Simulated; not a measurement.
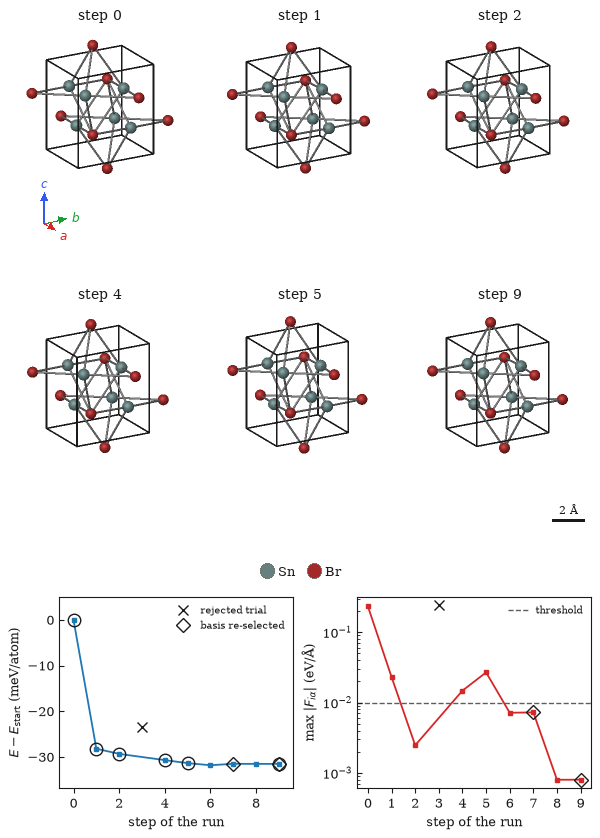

Frames of a relaxation of a crystal of Sn₃Br (a generated structure, set up in P6_3/mmc), marked on the history of the run. A ball-and-stick model of the cell of the calculation, seen slightly off an axis.

Computed with DFT PBE, scalar-relativistic, plane waves, PAW.

Input
```yaml
crystal:
  lattice:
    - [7.02752286, 0.0, 0.0]
    - [-3.51376143, 6.08601332, 0.0]
    - [0.0, 0.0, 5.82389481]
  atoms:
    - { symbol: Sn, position: [0.16355735, 0.3271147, 0.25] }
    - { symbol: Sn, position: [0.16355735, 0.83644265, 0.25] }
    - { symbol: Sn, position: [0.6728853, 0.83644265, 0.25] }
    - { symbol: Sn, position: [0.83644265, 0.6728853, 0.75] }
    - { symbol: Sn, position: [0.83644265, 0.16355735, 0.75] }
    - { symbol: Sn, position: [0.3271147, 0.16355735, 0.75] }
    - { symbol: Br, position: [0.33333333, 0.66666667, 0.75] }
    - { symbol: Br, position: [0.66666667, 0.33333333, 0.25] }
basis:
  ecutwfc: 420
kpoints:
  mp_grid: { grid: [6, 6, 6] }
hamiltonian:
  xc: pbe
scf:
  occupations: { method: gaussian, width: 0.1 }
output:
  forces: true
  stress: true
  eigenvalues: true
relax:
  adjacent_minimum: "off"
  f_tol: 0.01
  max_steps: 80
  cell: { stress_tol: 0.05 }
```

Launched with:
```bash
dft run input.yaml --threads 1 --pin off --max-ram 2560MiB --backend cpu --events-out ev --progress --plain --runs-dir out
```

> Describe the path.

The largest moves relative to the cell, 0.050 Å, are those of Sn1, Sn2, Sn3, Sn4, Sn5 and Sn6. Sn6 goes along [−2 −1 0]. Br stays in place. The volume changes by −7.8 %, with a = b 7.028 → 6.708 Å (−4.6 %), c 5.824 → 5.896 Å (+1.2 %). Among the contacts that change: Sn1–Br8 3.514 → 3.355 Å, Sn1–Br7 3.571 → 3.575 Å. The space group stays P6_3/mmc (No. 194). After 6 accepted moves (9 points after the start) the energy has fallen by 31.5 meV per atom. Largest force component: 0.23 eV/Å at the start, 0.0008 eV/Å at the end. Pressure: −2.74 GPa at the start and 0.00 GPa at the end. The line search rejected the trial step at point 3 of the run, counted from 0. At 2 points the geometry stayed and the basis and grid were re-selected for the new cell (energy shift of 0.3 meV per atom at most each time). Energy changes below include the shifts from bases selected anew. From step 0 to 1: Sn atoms move most (0.04 Å), volume −7.6 %, energy −28.2 meV per atom. From step 1 to 2: volume −0.6 %, energy −1.1 meV per atom. From step 2 to 4: energy −1.4 meV per atom. From step 4 to 5: energy −0.7 meV per atom. From step 5 to 9: volume +0.2 %, energy −0.2 meV per atom.

The PBE cell relaxation behind this (8 atoms in its input) took 2.5 min on one thread of Intel Xeon 6975P-C (Granite Rapids), with a peak memory of 0.67 GiB. The host was shared, and the program was a development build.
